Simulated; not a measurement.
# SiN2H8 (built from SMILES N.N[SiH3]): search for a transition state

Aim: find the saddle point of a four-centre ligand exchange that is to form Si1–N7, H2–H6 and break Si1–H2, H6–N7, prove it by its vibrations, and relax downhill on both sides to see what it joins.

Method: PBE0-D4, def2-SVP first, then def2-TZVP; program: unnamed code, Gaussian basis.

152 further runs of the same task are left out: 152 set aside as unsound or not needed.

## 1. The starting structure

The guess: 11 atoms, charge 0, spin multiplicity 1.

Atoms are counted from 1 here; the program's logs count them from 0.

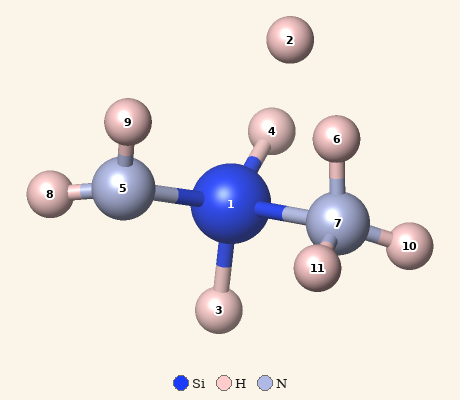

The starting geometry (silicon blue, hydrogen pink, nitrogen light blue); atoms are numbered from 1 in the order of the file.

Geometry (Å):

```mol
H8N2Si
  3D, bonds by distance, orders not assigned

 11  9  0  0  0  0  0  0  0  0999 V2000
   -0.5912   -0.5781    0.1129 Si  0  0
   -0.2575    1.8981    0.6035 H   0  0
   -0.6731   -1.9095   -0.4991 H   0  0
   -1.9183   -0.0398    0.3134 H   0  0
    0.6957   -0.6890    1.2332 N   0  0
    0.1214    1.3319   -0.6155 H   0  0
    0.1954    0.4306   -1.2276 N   0  0
    0.6336   -1.3768    1.9670 H   0  0
    0.9478    0.2096    1.6258 H   0  0
   -0.3179    0.5196   -2.0955 H   0  0
    1.1642    0.2033   -1.4180 H   0  0
  1  3  8  0
  1  4  8  0
  1  5  8  0
  1  7  8  0
  5  8  8  0
  5  9  8  0
  6  7  8  0
  7 10  8  0
  7 11  8  0
M  END
```

Distances that are to change: Si1–N7 1.85 Å, H2–H6 1.40 Å, Si1–H2 2.55 Å, H6–N7 1.09 Å.

## 2. Constrained relaxation of the guess

Input file hold/in.yaml:

```yaml
crystal:
  periodic: [false, false, false]
  atoms:
    - {symbol: Si, position_ang: [-0.591200, -0.578100, 0.112900]}
    - {symbol: H, position_ang: [-0.257500, 1.898100, 0.603500]}
    - {symbol: H, position_ang: [-0.673100, -1.909500, -0.499100]}
    - {symbol: H, position_ang: [-1.918300, -0.039800, 0.313400]}
    - {symbol: N, position_ang: [0.695700, -0.689000, 1.233200]}
    - {symbol: H, position_ang: [0.121400, 1.331900, -0.615500]}
    - {symbol: N, position_ang: [0.195400, 0.430600, -1.227600]}
    - {symbol: H, position_ang: [0.633600, -1.376800, 1.967000]}
    - {symbol: H, position_ang: [0.947800, 0.209600, 1.625800]}
    - {symbol: H, position_ang: [-0.317900, 0.519600, -2.095500]}
    - {symbol: H, position_ang: [1.164200, 0.203300, -1.418000]}
basis:
  gaussian: {orbitals: def2-SVP}
hamiltonian: {xc: pbe0, dispersion: d4}
relax: {f_tol: 0.04, max_steps: 150, escape_saddle: false, constraints: [{distance: [0, 6]}, {distance: [1, 5]}, {distance: [0, 1]}, {distance: [5, 6]}]}
```

Command:

```bash
$ dft run in.yaml --threads 4 --pin off --events-out ev --progress --plain --max-ram 9574MiB
```

After this run come: Force constants to start from; Saddle search in the small basis; Saddle search in triple zeta; Checking the order of the point; Relaxing after a step of 0.30 Å one way along the mode; Relaxing after a step of 0.30 Å the other way along the mode.

**Question.** What will these runs give? Wanted: imaginary mode; barrier from the start side; barrier from the end side; energy of the step; pairs that change; zero-point energy at the saddle.

**Answer**, as computed:

| quantity | value |
| --- | --- |
| imaginary mode | 1328i cm⁻¹ |
| barrier from the start side | 33.6 kcal/mol |
| barrier from the end side | 41.5 kcal/mol |
| energy of the step | -7.8 kcal/mol |
| pairs that change | Si1–N7 formed, H2–H6 formed, Si1–H2 broken, H6–N7 broken |
| zero-point energy at the saddle | 2.303 eV |

In words: One imaginary mode, 1328i cm⁻¹, makes this a first-order saddle. The two relaxations end on the structures that were planned. At PBE0-D4/def2-TZVP the electronic barrier is 33.6 kcal/mol, about 57 kT at 298 K, and the step runs 7.8 kcal/mol downhill. The barrier is thin enough for tunnelling; the leading (Wigner) term alone is a factor of 2.7 at 298 K. The ends are the nearest minima, not always the lowest complexes.

Time and hardware: 160 of the runs behind this (inputs of 2 to 11 atoms) took 0.1 to 63 s of wall time each (median 1.4 s), on 4 threads of Arm Neoverse V1. For example: PBE0-D4/def2-SVP (5 runs, 11 atoms), 0.55 to 39 s each; PBE0-D4/def2-TZVPP (7 runs, 2 to 11 atoms), 0.1 to 1.7 s each; PBE0-D4/def2-TZVP relaxation (4 runs, 2 to 9 atoms), 0.15 to 8 s each; PBE0-D4/def2-TZVP (2 runs, 11 atoms), 32 to 34 s each; PBE0-D4/def2-TZVP vibrational analysis (7 runs, 2 to 11 atoms), 0.2 to 63 s each. The times give a sense of scale, and aren't a controlled comparison. The hosts were shared, and the program was a development build.
